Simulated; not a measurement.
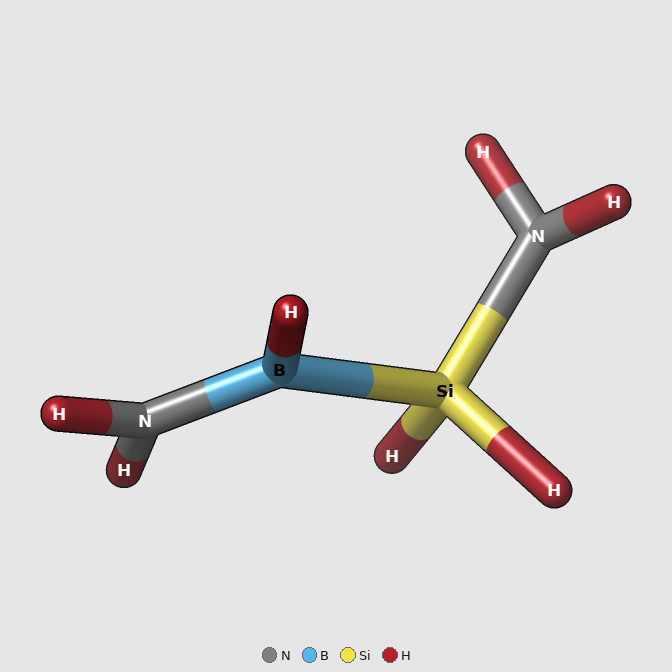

The structure as it stands in the input.

The calculation was set up as follows.

```yaml
crystal:
  periodic: [false, false, false]
  atoms:
    - {symbol: N, position_ang: [-0.533645, 1.758052, 1.082996]}
    - {symbol: B, position_ang: [0.015826, 1.132202, -0.026964]}
    - {symbol: Si, position_ang: [0.561278, -0.812458, 0.064211]}
    - {symbol: N, position_ang: [-0.097520, -1.864376, -1.150709]}
    - {symbol: H, position_ang: [-0.816927, 2.724803, 1.094844]}
    - {symbol: H, position_ang: [-0.679603, 1.290267, 1.963212]}
    - {symbol: H, position_ang: [0.136362, 1.793836, -1.023225]}
    - {symbol: H, position_ang: [2.043566, -0.936909, -0.062741]}
    - {symbol: H, position_ang: [0.174558, -1.363342, 1.403248]}
    - {symbol: H, position_ang: [-1.097680, -1.895231, -1.275080]}
    - {symbol: H, position_ang: [0.359284, -1.883745, -2.049291]}
basis:
  gaussian: {orbitals: "6-31G*"}
hamiltonian: {xc: {name: BLYP}}
md: {timestep: 0.5 fs, n_steps: 30, ensemble: nvt_nose_hoover, temperature: 1000, initial_velocities: maxwell_boltzmann, seed: 980}
```

Command:

```sh
dft run in.yaml --threads 2 --pin off --events-out ev --progress --plain --max-ram 4352MiB
```

Output (its end):

```
mean field -11646.09087628 eV, -427.9859456995 hartree, gradient 2.2e-5 eV, S^2 0.000000; 1 other end points of the search recorded, 0 dependent functions left out
the calculation of the forces begins
reference -11646.09118567 eV, -427.9859570694 hartree; 20, 20 occupied and 58, 58 virtual orbitals, 1023 factors
md step    30: t =    15.00 fs  T =   598.3 K  F+E_penalty+E_count = -11646.09087628 eV  E_kin = 0.696058 eV  conserved = -11645.40026736 eV  (30 SCF iters)
Total energy: -11646.09118567 eV, -427.9859570694 hartree
Atom 0 at    -0.590517     1.611085     1.070896 Å, force     0.547043     1.085447     0.781952 eV/Å
Atom 1 at     0.125387     1.190911    -0.093759 Å, force    -0.931100    -0.918992     2.292778 eV/Å
Atom 2 at     0.579249    -0.744272     0.047344 Å, force    -0.988907    -0.443450     0.520816 eV/Å
Atom 3 at    -0.150376    -1.874025    -1.073764 Å, force    -2.623658    -0.652227    -2.272529 eV/Å
Atom 4 at    -0.709153     2.620812     1.347186 Å, force    -0.194290    -0.931229    -0.683162 eV/Å
Atom 5 at    -0.689229     1.038009     1.934847 Å, force     0.177013     0.066001    -0.752790 eV/Å
Atom 6 at     0.189509     1.910211    -0.956471 Å, force     0.384499     1.491219    -1.576737 eV/Å
Atom 7 at     1.969618    -1.193580    -0.037237 Å, force     0.773956     0.050132     0.125454 eV/Å
Atom 8 at     0.011933    -1.061120     1.464910 Å, force     0.377900    -0.056353    -0.500615 eV/Å
Atom 9 at    -1.171081    -1.793096    -1.490899 Å, force     2.113327     0.165874     1.523743 eV/Å
Atom 10 at     0.367051    -2.144666    -1.926161 Å, force     0.364215     0.143577     0.541091 eV/Å
Dipole moment:    -0.158397     0.378289     0.015666 e Å
```

The run converged.

Time and hardware: the run behind this (11 atoms in its input) took 36 s on 2 threads of Arm Neoverse V2. The host was shared, and the program was a development build.
